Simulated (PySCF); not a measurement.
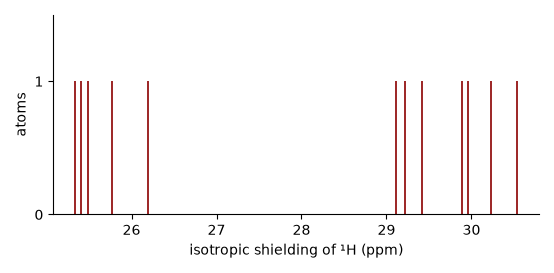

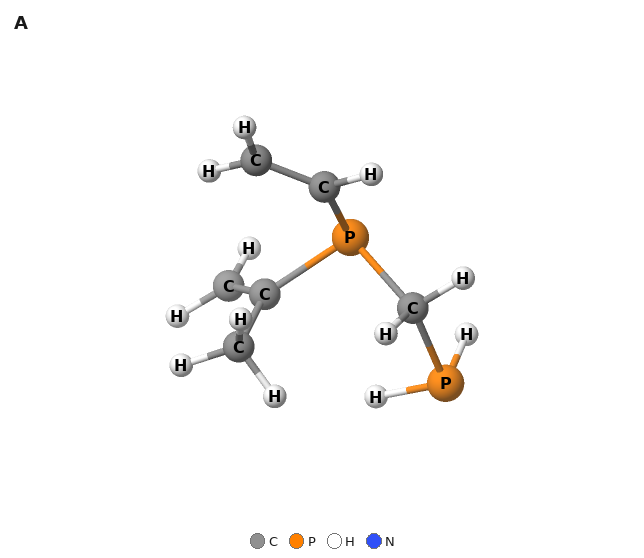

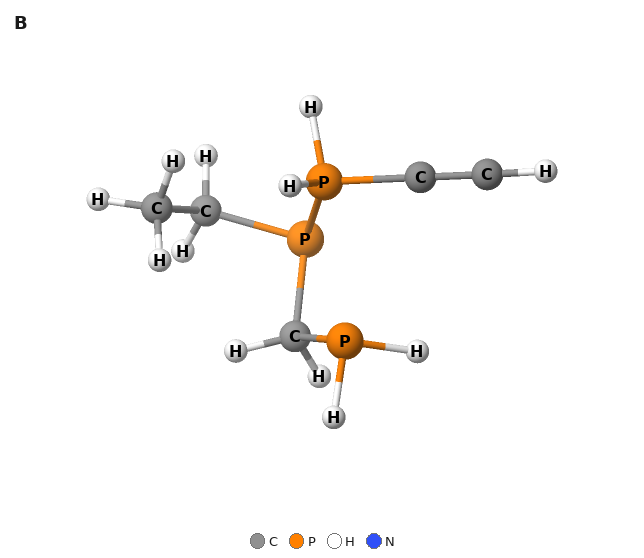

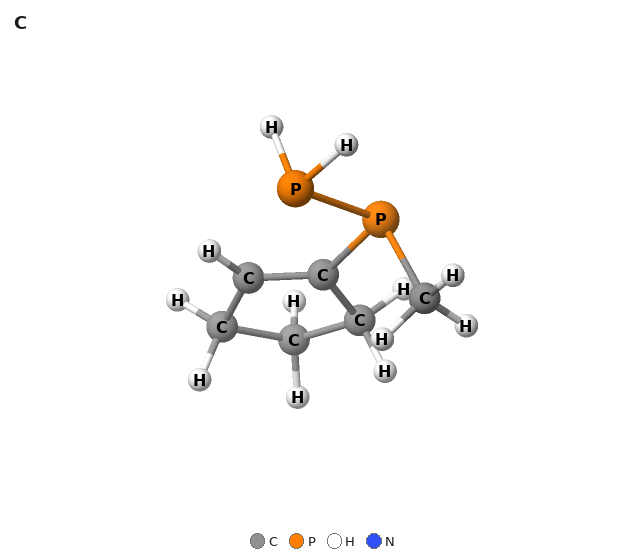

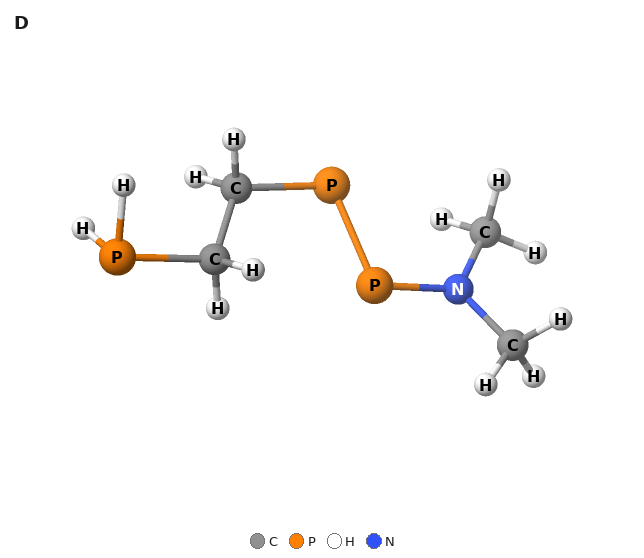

The sticks are computed shieldings of one of the molecules, for one fixed geometry (GFN2-xTB) with near-equal lines merged to their mean. Low shielding means a high chemical shift. Method: GIAO PBE0/pcSseg-1 NMR shielding, non-relativistic, gas phase (PySCF 2.14.0).

Question: Match the spectrum to a structure.

Answer: A, `C=CP(CP)C(=C)C`. Its 12 H atoms give lines at 25.34, 25.40, 25.49, 25.77, 26.19, 29.11, 29.21, 29.41, 29.89, 29.96, 30.22, 30.54 ppm.

The geometry is semi-empirical. Around P such bond lengths and angles can be off by a tenth of an ångström or more and by several degrees, and values that hang on the shape move with them.

Time and hardware: 4 timed runs behind this (PBE0/pcSseg-1 NMR shielding; inputs of 20 atoms) took 93 s to 2 min of wall time each, on one thread (processor not recorded).
